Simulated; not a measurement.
# B2SbP: the cost of one run

All numbers below are computed with an electronic-structure code (DFT, plane waves, PAW, no spin polarisation).

### Step 1. The starting structure

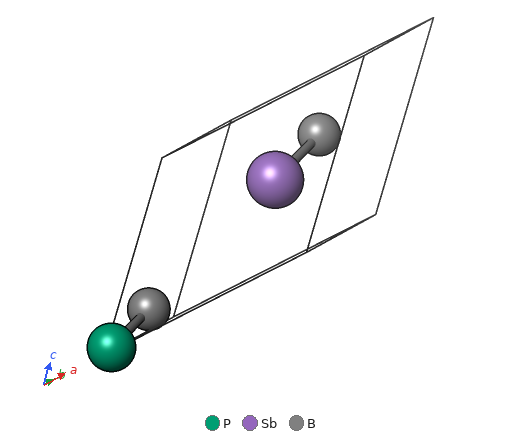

Start, viewed slightly off an axis; phosphorus teal, antimony purple, boron grey. Each atom of the cell is drawn once.

Coordinates:

```
CELL_PARAMETERS angstrom
1.73407 1.00117 5.68706
-1.73407 1.00117 5.68706
0.00000 -2.00233 5.68706
ATOMIC_POSITIONS crystal
P 0.00222 0.00222 0.00222
Sb 0.49912 0.49912 0.49912
B 0.63317 0.63317 0.63317
B 0.11550 0.11550 0.11550
```

### Step 2. Run 1: PBEsol

input.yaml reads:

```yaml
crystal:
  lattice:
    - [1.734072655, 1.0011673142, 5.6870624058]
    - [-1.734072655, 1.0011673142, 5.6870624058]
    - [0.0, -2.0023346283, 5.6870624058]
  atoms:
    - { symbol: P, position: [0.0022211913, 0.0022211913, 0.0022211913] }
    - { symbol: Sb, position: [0.4991154555, 0.4991154555, 0.4991154555] }
    - { symbol: B, position: [0.6331683187, 0.6331683187, 0.6331683187] }
    - { symbol: B, position: [0.1154950345, 0.1154950345, 0.1154950345] }
kpoints:
  mp_grid: { grid: [4, 4, 4] }
hamiltonian:
  xc: pbesol
scf:
  occupations: { method: fermi_dirac, width: 0.086 }
md:
  ensemble: nvt_nose_hoover
  temperature: 1000
  timestep: 1.5
  n_steps: 30
  initial_velocities: maxwell_boltzmann
  seed: 9887
```

Command:

```bash
> dft run input.yaml --threads 4 --pin off --max-ram 3686MiB --backend cpu --events-out ev --progress --plain --runs-dir out
```

Q: Estimate wall time and peak memory on 4 threads of Arm Neoverse N1, shared host.

About 31 s, with a peak of 0.39 GiB.
